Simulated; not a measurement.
Geometry relaxation of GaNH$_{2}$F$_{2}$

- system: GaNH$_{2}$F$_{2}$, SMILES [NH2][Ga]([F])[F]
- method: r2SCAN/def2-SVP, RKS

The geometry comes from this level: PBE0-D4/def2-TZVP. Figures and captions count atoms from 1; the log counts them from 0 in places.

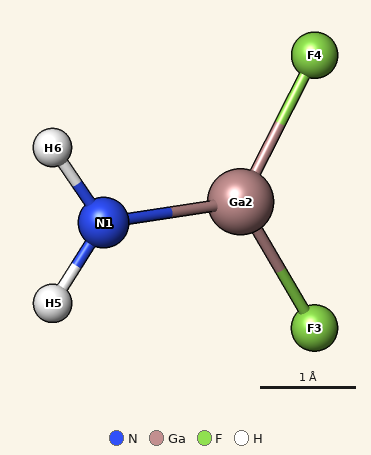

**Figure 1.** The structure as given in the input (ball-and-stick view, seen at a tilt; atoms are numbered from 1 in the order of the input). Sticks mark near contacts. Bond lengths as drawn: F–Ga 1.74 Å, Ga–N 1.79 Å and H–N 1.01 Å.

The input
```yaml
crystal:
  periodic: [false, false, false]
  atoms:
    - symbol: "N"
      position_ang: [-0.297500, 0.963700, -0.172700]
    - symbol: Ga
      position_ang: [0.284200, -0.715300, 0.042000]
    - symbol: F
      position_ang: [1.685000, -1.101600, 0.997700]
    - symbol: F
      position_ang: [-0.455300, -2.067700, -0.763400]
    - symbol: H
      position_ang: [0.025100, 1.704800, 0.425700]
    - symbol: H
      position_ang: [-1.199500, 1.152100, -0.575400]
basis:
  gaussian:
    orbitals: def2-SVP
relax: {}
hamiltonian:
  xc: {name: r2SCAN}
magnetization:
  spin_polarized: false
  initial_magnetization: 0
```

Run on 1 thread of Arm Neoverse V2, 24 GiB of memory available, shared host.

Run as:
```bash
dft run job.yaml --threads 1 --pin off --max-ram 3480MiB --events-out events.jsonl --progress --plain --runs-dir runs
```

What the program printed
```
The last accepted step is kept in runs//last_step.txt (removed where the run ends without a failure and the disk answers)
Functional definition: r2SCAN
  name "r2SCAN"
  parameter k0 = 0.174
  parameter k1 = 0.065
  parameter a1 = 4.9479
  exchange = r2scan_x(k0 = k0, k1 = k1, a1 = a1)
  correlation = r2scan_c
939 factors; their error is unknown
mean field evaluation 1: about -59310.9923 eV, gradient 7.8e1 eV
mean field evaluation 2: about -59276.7703 eV, gradient 1.4e2 eV
mean field evaluation 4: about -59321.3791 eV, gradient 1.3e1 eV
mean field evaluation 8: about -59321.6924 eV, gradient 1.1e-1 eV
mean field evaluation 16: about -59321.6408 eV, gradient 2.9e-5 eV
mean field -59321.64082881 eV, -2180.0300908065 hartree, gradient 2.8e-5 eV, S^2 0.000000; 0 other end points of the search recorded, 0 dependent functions left out
the calculation of the forces begins
reference -59321.64084059 eV, -2180.0300912393 hartree; 29, 29 occupied and 55, 55 virtual orbitals, 939 factors
relax step   1: F+E_penalty+E_count = -59321.64082881 eV  Δ(F+E_penalty+E_count) = +0.000e0 eV  max|allowed force component| = 4.208e-1 eV/Å  Δτ_max = 0.0000 Å  (26 SCF iters, accepted)
these checks for a lower state are left out or cut short: starts, cluster_reference, orbital_swaps, neighbouring_geometries, increment
939 factors; their error is unknown
mean field -59321.64378058 eV, -2180.0301992819 hartree, gradient 1.3e-5 eV, S^2 0.000000; 0 other end points of the search recorded, 0 dependent functions left out
the calculation of the forces begins
reference -59321.64379237 eV, -2180.0301997151 hartree; 29, 29 occupied and 55, 55 virtual orbitals, 939 factors
relax step   2: F+E_penalty+E_count = -59321.64378058 eV  Δ(F+E_penalty+E_count) = -2.952e-3 eV  max|allowed force component| = 1.236e-1 eV/Å  Δτ_max = 0.0142 Å  (30 SCF iters, accepted)
these checks for a lower state are left out or cut short: starts, cluster_reference, orbital_swaps, neighbouring_geometries, increment
939 factors; their error is unknown
mean field -59321.64395450 eV, -2180.0302056734 hartree, gradient 1.2e-5 eV, S^2 0.000000; 0 other end points of the search recorded, 0 dependent functions left out
the calculation of the forces begins
reference -59321.64396627 eV, -2180.0302061060 hartree; 29, 29 occupied and 55, 55 virtual orbitals, 939 factors
relax step   3: F+E_penalty+E_count = -59321.64395450 eV  Δ(F+E_penalty+E_count) = -1.739e-4 eV  max|allowed force component| = 6.288e-2 eV/Å  Δτ_max = 0.0201 Å  (30 SCF iters, accepted)
these checks for a lower state are left out or cut short: starts, cluster_reference, orbital_swaps, neighbouring_geometries, increment
939 factors; their error is unknown
mean field evaluation 32: about -59321.6903 eV, gradient 7.4e-1 eV
mean field -59321.64436817 eV, -2180.0302208756 hartree, gradient 1.3e-5 eV, S^2 0.000000; 0 other end points of the search recorded, 0 dependent functions left out
the calculation of the forces begins
reference -59321.64437995 eV, -2180.0302213084 hartree; 29, 29 occupied and 55, 55 virtual orbitals, 939 factors
relax step   4: F+E_penalty+E_count = -59321.64436817 eV  Δ(F+E_penalty+E_count) = -4.137e-4 eV  max|allowed force component| = 2.177e-2 eV/Å  Δτ_max = 0.0097 Å  (30 SCF iters, accepted)
these checks for a lower state are left out or cut short: starts, cluster_reference, orbital_swaps, neighbouring_geometries, increment
939 factors; their error is unknown
mean field -59321.64439431 eV, -2180.0302218361 hartree, gradient 1.3e-5 eV, S^2 0.000000; 0 other end points of the search recorded, 0 dependent functions left out
the calculation of the forces begins
reference -59321.64440610 eV, -2180.0302222692 hartree; 29, 29 occupied and 55, 55 virtual orbitals, 939 factors
relax step   5: F+E_penalty+E_count = -59321.64439431 eV  Δ(F+E_penalty+E_count) = -2.614e-5 eV  max|allowed force component| = 6.272e-3 eV/Å  Δτ_max = 0.0099 Å  (29 SCF iters, accepted)
939 factors; their error is unknown
mean field evaluation 64: about -59321.6444 eV, gradient 4.3e-6 eV
```

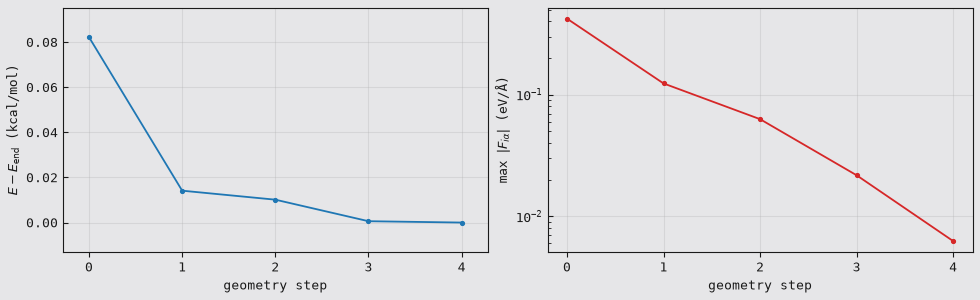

**Figure 2.** Progress of the relaxation, step by step (the first geometry is step 0 here and step 1 in the log). After 4 geometry steps the energy has fallen by 0.08 kcal/mol. Largest force component: 0.42 eV/Å at the start, 0.0063 eV/Å at the end. The atom that moves furthest after the best rigid fit is N1 (0.013 Å). By element the largest moves are N 0.013 Å, H 0.010 Å, F 0.007 Å, Ga 0.005 Å. Distances before and after: N1–H5 1.006 → 1.014 Å. (Atoms are counted from 1 in the order of the input.)

```
mean field -59321.64439431 eV, -2180.0302218361 hartree, gradient 1.3e-5 eV, S^2 0.000000; 1 other end points of the search recorded, 0 dependent functions left out
the calculation of the forces begins
reference -59321.64440610 eV, -2180.0302222692 hartree; 29, 29 occupied and 55, 55 virtual orbitals, 939 factors
Total energy: -59321.64440610 eV, -2180.0302222692 hartree
Atom 0 at    -0.301595     0.955835    -0.163037 Å, force    -0.000756     0.006272    -0.002532 eV/Å
Atom 1 at     0.283300    -0.719473     0.045428 Å, force    -0.001266     0.000672     0.001068 eV/Å
Atom 2 at     1.690884    -1.098378     0.998065 Å, force     0.004113    -0.000094     0.002747 eV/Å
Atom 3 at    -0.458838    -2.068583    -0.767911 Å, force    -0.002593    -0.003115    -0.002754 eV/Å
Atom 4 at     0.029667     1.711134     0.426336 Å, force     0.000196    -0.001895     0.000696 eV/Å
Atom 5 at    -1.201419     1.155465    -0.584980 Å, force     0.000307    -0.001841     0.000774 eV/Å
Dipole moment:    -0.308635     0.634796     0.026960 e Å
```

Trajectory as extended XYZ (Å, eV, eV/Å), 5 frames, from step=1 to step=5
```
6
Properties=species:S:1:pos:R:3:forces:R:3 step=1 energy=-59321.64083
N    -0.2975    0.9637   -0.1727    0.2432  -0.4208  -0.0613
Ga    0.2842   -0.7153    0.0420   -0.0424   0.0942   0.0036
F     1.6850   -1.1016    0.9977    0.0626   0.0001   0.0369
F    -0.4553   -2.0677   -0.7634   -0.0381  -0.0468  -0.0444
H     0.0251    1.7048    0.4257    0.1179   0.2894   0.2221
H    -1.1995    1.1521   -0.5754   -0.3432   0.0838  -0.1569
6
Properties=species:S:1:pos:R:3:forces:R:3 step=2 energy=-59321.64378
N    -0.2980    0.9604   -0.1701    0.0596  -0.1236  -0.0052
Ga    0.2765   -0.7188    0.0534    0.0200   0.0439  -0.0461
F     1.6904   -1.1003    0.9942    0.0149   0.0007   0.0333
F    -0.4541   -2.0680   -0.7684   -0.0314  -0.0214  -0.0043
H     0.0291    1.7092    0.4271    0.0091   0.0685   0.0451
H    -1.2019    1.1535   -0.5823   -0.0723   0.0318  -0.0229
6
Properties=species:S:1:pos:R:3:forces:R:3 step=3 energy=-59321.64395
N    -0.2964    0.9603   -0.1717   -0.0188   0.0290   0.0056
Ga    0.2885   -0.7164    0.0375   -0.0286  -0.0077   0.0395
F     1.6879   -1.1001    1.0011    0.0048   0.0094  -0.0166
F    -0.4606   -2.0695   -0.7637    0.0095   0.0110  -0.0127
H     0.0280    1.7093    0.4320   -0.0298  -0.0415  -0.0458
H    -1.2054    1.1525   -0.5812    0.0629  -0.0003   0.0300
6
Properties=species:S:1:pos:R:3:forces:R:3 step=4 energy=-59321.64437
N    -0.2970    0.9598   -0.1708    0.0080  -0.0218   0.0017
Ga    0.2828   -0.7178    0.0452   -0.0007   0.0038  -0.0008
F     1.6896   -1.0996    0.9982    0.0023   0.0051   0.0024
F    -0.4582   -2.0688   -0.7665   -0.0049   0.0014  -0.0034
H     0.0283    1.7092    0.4297   -0.0113   0.0018  -0.0070
H    -1.2035    1.1531   -0.5818    0.0065   0.0097   0.0072
6
Properties=species:S:1:pos:R:3:forces:R:3 step=5 energy=-59321.64439
N    -0.3016    0.9558   -0.1630   -0.0008   0.0063  -0.0025
Ga    0.2833   -0.7195    0.0454   -0.0013   0.0007   0.0011
F     1.6909   -1.0984    0.9981    0.0041  -0.0001   0.0027
F    -0.4588   -2.0686   -0.7679   -0.0026  -0.0031  -0.0028
H     0.0297    1.7111    0.4263    0.0002  -0.0019   0.0007
H    -1.2014    1.1555   -0.5850    0.0003  -0.0018   0.0008
```

Summary

```json
{"quantity": "outcome", "value": "converged"}
{"quantity": "total energy", "value": "−2180.030222 hartree"}
{"quantity": "basis functions", "value": "84"}
{"quantity": "largest force", "value": "0.007 eV/Å"}
{"quantity": "SCF solution under orbital rotations", "value": "stable"}
{"quantity": "dipole moment", "value": "3.39 D"}
{"quantity": "wall time", "value": "27 s"}
{"quantity": "peak memory", "value": "0.14 GiB"}
```
